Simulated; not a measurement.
# CH4GaO radical: two torsions, part 2 of 2

Aim: map the energy of CH4GaO, SMILES [CH3][Ga][OH], spin multiplicity 2 over two coordinates, and find its wells, ridges and stiffness.

UKS r2SCAN0-D4/def2-TZVP.

## 3. The grid

The axes are (1) dihedral C1–Ga2–O3–H7: 8 values from −180 to 135 °, periodic; (2) dihedral H4–C1–Ga2–O3: 7 values from −149 to 31 °.

Nothing else is relaxed (all other coordinates rigid). Energies count from the relaxed molecule at the same level. Points are written as (first, second).

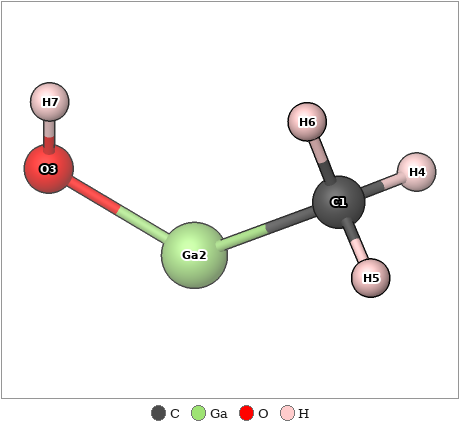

The geometry at (0°, −119°).

Below, 3 of the grid's runs; all are launched alike.

## 4. Grid point (0°, −119°)

input.yaml

```yaml
crystal:
  periodic: [false, false, false]
  atoms:
    - { symbol: C, position_ang: [-0.816187, 0.549479, -0.251152] }
    - { symbol: Ga, position_ang: [1.056896, 0.058207, -0.745401] }
    - { symbol: O, position_ang: [2.335024, 0.417826, 0.459179] }
    - { symbol: H, position_ang: [-1.409952, -0.362751, -0.240731] }
    - { symbol: H, position_ang: [-1.253269, 1.261805, -0.941016] }
    - { symbol: H, position_ang: [-0.797728, 0.973514, 0.751184] }
    - { symbol: H, position_ang: [2.032573, 0.82618, 1.269086] }
magnetization:
  spin_polarized: true
  initial_magnetization: 1
basis:
  gaussian: { orbitals: def2-TZVP }
hamiltonian:
  xc: { name: r2SCAN0 }
  dispersion: d4
output:
  forces: true
```

The run is started by

```
dft run input.yaml --threads 1 --pin off --max-ram 2560MiB --backend cpu --events-out ev --progress --plain --runs-dir out
```

Output, shortened:

```text
Warning: RAYON_NUM_THREADS=1 ignored (pool sized by the plan → 1); use --threads N
[...]
Functional definition: r2SCAN0
[...]
920 factors; their error is unknown
[...]
mean field -55525.37292684 eV, -2040.5198186119 hartree, gradient 4.7e-5 eV, S^2 0.755810; 0 other end points of the search recorded, 0 dependent functions left out
[...]
reference -55525.37293728 eV, -2040.5198189956 hartree; 25, 24 occupied and 109, 110 virtual orbitals, 920 factors
Total energy: -55525.39976027 eV, -2040.5208047223 hartree
Atom 0 at    -0.816187     0.549479    -0.251152 Å, force     0.016323    -0.160184     0.163872 eV/Å
Atom 1 at     1.056896     0.058207    -0.745401 Å, force     0.017389     0.082211     0.003850 eV/Å
Atom 2 at     2.335024     0.417826     0.459179 Å, force     0.021344    -0.023480    -0.012263 eV/Å
Atom 3 at    -1.409952    -0.362751    -0.240731 Å, force    -0.051144     0.095526    -0.045486 eV/Å
Atom 4 at    -1.253269     1.261805    -0.941016 Å, force    -0.004056    -0.011658    -0.089726 eV/Å
Atom 5 at    -0.797728     0.973514     0.751184 Å, force     0.002489     0.016128    -0.010828 eV/Å
Atom 6 at     2.032573     0.826180     1.269086 Å, force    -0.002345     0.001457    -0.009418 eV/Å
Dipole moment:    -0.427719     0.086234     0.062458 e Å
```

It took 12 s on 1 thread of Intel Xeon 6975P-C (Granite Rapids), shared host; peak memory 0.37 GiB.

Energy on the map's scale: 11 meV.

## 5. Point (−180°, −89°)

input.yaml, as its differences from that of step 4:

```diff
@@ -5,3 +5,3 @@
     - { symbol: Ga, position_ang: [1.056896, 0.058207, -0.745401] }
-    - { symbol: O, position_ang: [2.335024, 0.417826, 0.459179] }
+    - { symbol: O, position_ang: [2.162112, -0.379616, 0.596523] }
     - { symbol: H, position_ang: [-1.409952, -0.362751, -0.240731] }
@@ -9,3 +9,3 @@
     - { symbol: H, position_ang: [-0.797728, 0.973514, 0.751184] }
-    - { symbol: H, position_ang: [2.032573, 0.82618, 1.269086] }
+    - { symbol: H, position_ang: [3.05255, -0.610852, 0.336084] }
 magnetization:
```

The run is started by

```
dft run input.yaml --threads 1 --pin off --max-ram 2560MiB --backend cpu --events-out ev --progress --plain --runs-dir out
```

Output, shortened:

```text
Warning: RAYON_NUM_THREADS=1 ignored (pool sized by the plan → 1); use --threads N
[...]
[... 1 set-up line as earlier in the session ...]
[...]
920 factors; their error is unknown
[...]
mean field -55525.47703910 eV, -2040.5236446669 hartree, gradient 2.9e-5 eV, S^2 0.756020; 0 other end points of the search recorded, 0 dependent functions left out
[...]
reference -55525.47704945 eV, -2040.5236450473 hartree; 25, 24 occupied and 109, 110 virtual orbitals, 920 factors
Total energy: -55525.50337608 eV, -2040.5246125330 hartree
Atom 0 at    -0.816187     0.549479    -0.251152 Å, force     0.173756    -0.054557     0.185823 eV/Å
Atom 1 at     1.056896     0.058207    -0.745401 Å, force    -0.082406     0.060681    -0.152194 eV/Å
Atom 2 at     2.162112    -0.379616     0.596523 Å, force    -0.012973     0.008027     0.038400 eV/Å
Atom 3 at    -1.409952    -0.362751    -0.240731 Å, force    -0.015402     0.036681    -0.020838 eV/Å
Atom 4 at    -1.253269     1.261805    -0.941016 Å, force     0.026402    -0.035689    -0.073303 eV/Å
Atom 5 at    -0.797728     0.973514     0.751184 Å, force     0.002155    -0.031092    -0.000133 eV/Å
Atom 6 at     3.052550    -0.610852     0.336084 Å, force    -0.091534     0.015950     0.022245 eV/Å
Dipole moment:    -0.021304     0.026195    -0.237914 e Å
```

Run time: 7.8 s. Hardware: 1 thread of Intel Xeon 6975P-C (Granite Rapids), shared host; peak memory 0.37 GiB.

On the map this point reads −93 meV.

## 6. Point (−90°, 31°)

input.yaml, as its differences from that of step 5:

```diff
@@ -5,3 +5,3 @@
     - { symbol: Ga, position_ang: [1.056896, 0.058207, -0.745401] }
-    - { symbol: O, position_ang: [2.162112, -0.379616, 0.596523] }
+    - { symbol: O, position_ang: [1.265842, -1.348051, -1.837521] }
     - { symbol: H, position_ang: [-1.409952, -0.362751, -0.240731] }
@@ -9,3 +9,3 @@
     - { symbol: H, position_ang: [-0.797728, 0.973514, 0.751184] }
-    - { symbol: H, position_ang: [3.05255, -0.610852, 0.336084] }
+    - { symbol: H, position_ang: [1.35653, -2.195065, -1.403329] }
 magnetization:
```

The run is started by

```
dft run input.yaml --threads 1 --pin off --max-ram 2560MiB --backend cpu --events-out ev --progress --plain --runs-dir out
```

Output, shortened:

```text
Warning: RAYON_NUM_THREADS=1 ignored (pool sized by the plan → 1); use --threads N
[...]
[... 1 set-up line as earlier in the session ...]
[...]
920 factors; their error is unknown
[...]
mean field -55525.26596180 eV, -2040.5158877192 hartree, gradient 7.8e-5 eV, S^2 0.756759; 0 other end points of the search recorded, 0 dependent functions left out
[...]
reference -55525.26597226 eV, -2040.5158881036 hartree; 25, 24 occupied and 109, 110 virtual orbitals, 920 factors
Total energy: -55525.29253596 eV, -2040.5168643013 hartree
Atom 0 at    -0.816187     0.549479    -0.251152 Å, force     0.034569    -0.121057     0.361358 eV/Å
Atom 1 at     1.056896     0.058207    -0.745401 Å, force    -0.025490     0.198288     0.010291 eV/Å
Atom 2 at     1.265842    -1.348051    -1.837521 Å, force    -0.045101    -0.197085     0.040852 eV/Å
Atom 3 at    -1.409952    -0.362751    -0.240731 Å, force     0.019255     0.002023    -0.081739 eV/Å
Atom 4 at    -1.253269     1.261805    -0.941016 Å, force     0.036303     0.071885    -0.086758 eV/Å
Atom 5 at    -0.797728     0.973514     0.751184 Å, force    -0.086453     0.066004    -0.109047 eV/Å
Atom 6 at     1.356530    -2.195065    -1.403329 Å, force     0.066916    -0.020059    -0.134957 eV/Å
Dipole moment:    -0.125360    -0.007123     0.342152 e Å
```

It took 6.9 s on 1 thread of Intel Xeon 6975P-C (Granite Rapids), shared host; peak memory 0.37 GiB.

That is 118 meV from the zero.

## 7. Energy over the grid

56 points were computed. Energies in meV, from the relaxed molecule at the same level:

```csv
"dihedral H4–C1–Ga2–O3 (°) ↓, dihedral C1–Ga2–O3–H7 (°) →",−180,−135,−90,−45,0,45,90,135
31,−86,2,118,75,13,70,118,6
1,−91,−4,114,71,11,67,116,3
−29,−93,−8,107,63,4,61,110,−1
−59,−93,−6,104,58,0,58,104,−6
−89,−93,0,110,61,4,63,107,−8
−119,−91,3,116,67,11,71,114,−4
−149,−86,6,118,70,13,75,118,2
```

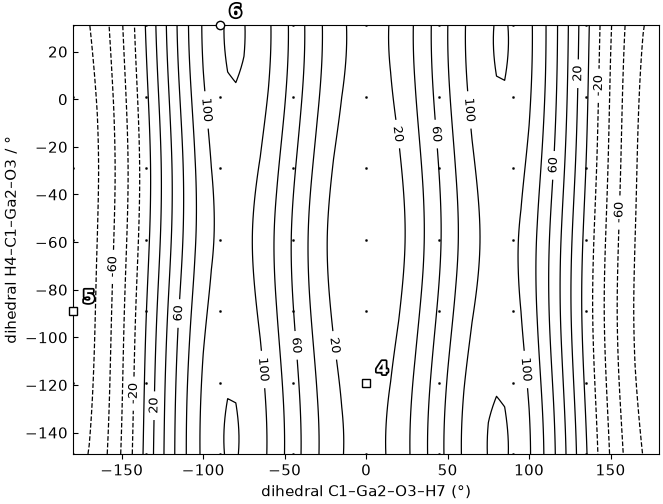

The map; numbers mark the steps of this session that print a point's run. The picture shows contour lines labelled in meV, dots at the grid points.

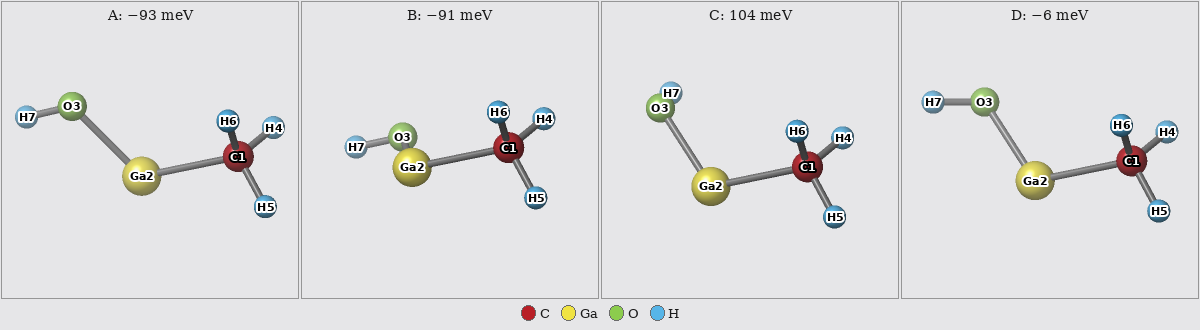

Structures on the grid, at one scale: A at (−180°, −89°); B at (−180°, 1°); C at (90°, −59°); D at (−135°, −59°).

On the same grid, dipole moment (D):

```csv
"dihedral H4–C1–Ga2–O3 (°) ↓, dihedral C1–Ga2–O3–H7 (°) →",−180,−135,−90,−45,0,45,90,135
31,1.19,1.34,1.75,2.05,2.11,2.05,1.75,1.32
1,1.17,1.32,1.75,2.06,2.12,2.06,1.75,1.31
−29,1.15,1.31,1.75,2.07,2.12,2.05,1.74,1.30
−59,1.15,1.30,1.74,2.06,2.13,2.06,1.74,1.30
−89,1.15,1.30,1.74,2.05,2.12,2.07,1.75,1.31
−119,1.17,1.31,1.75,2.06,2.12,2.06,1.75,1.32
−149,1.19,1.32,1.75,2.05,2.11,2.05,1.75,1.34
```

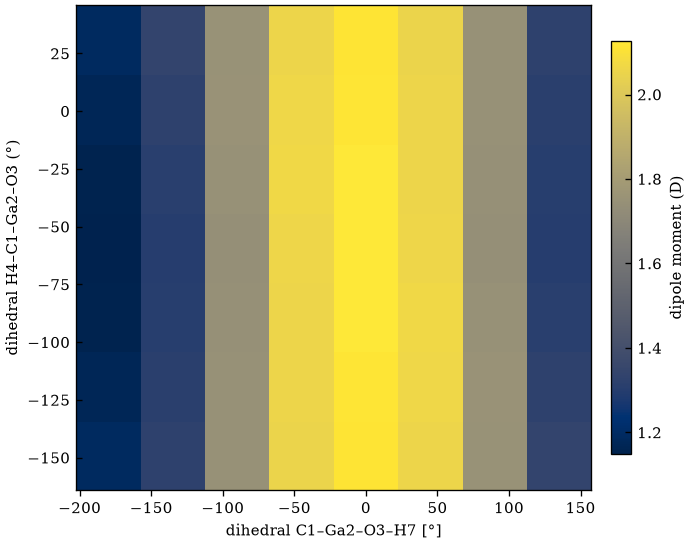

The dipole moment over the grid. Drawn: one coloured cell a grid point.

The largest force on an atom (eV/Å) at each point:

```
dihedral H4–C1–Ga2–O3 (°) ↓, dihedral C1–Ga2–O3–H7 (°) →  −180  −135   −90   −45     0    45    90   135
                                                      31  0.40  0.29  0.38  0.50  0.40  0.34  0.47  0.55
                                                       1  0.35  0.30  0.25  0.33  0.23  0.22  0.31  0.45
                                                     −29  0.26  0.30  0.26  0.23  0.08  0.21  0.25  0.30
                                                     −59  0.18  0.30  0.25  0.22  0.00  0.22  0.25  0.30
                                                     −89  0.26  0.30  0.25  0.21  0.08  0.23  0.26  0.30
                                                    −119  0.35  0.45  0.31  0.22  0.23  0.33  0.25  0.30
                                                    −149  0.40  0.55  0.47  0.34  0.40  0.50  0.38  0.29
```

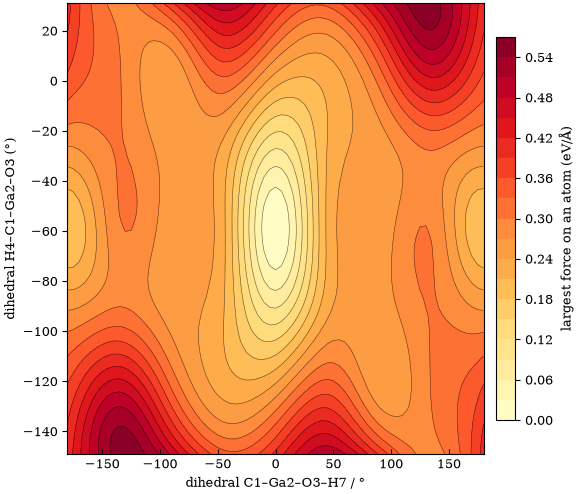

The largest force on an atom over the grid. The picture shows filled contours.

## 8. What came out

The summary covers parts 1 to 2.

| quantity | value |
| --- | --- |
| lowest point | (−180°, −89°), −93 meV |
| highest computed point | (90°, 31°), 211 meV above the lowest |
| dipole moment (D) | 1.15 at (−180°, −59°) to 2.13 at (0°, −59°); 1.15 at the lowest point |
| largest force on an atom (eV/Å) | 0.00 at (0°, −59°) to 0.55 at (−135°, −149°); 0.26 at the lowest point |
| time for the whole task | 12 min on 1 thread, shared host |

In words: The lowest computed point is at (−180°, −89°), −93 meV from the relaxed molecule at the same level. The highest computed point, (90°, 31°), lies 211 meV above the lowest.
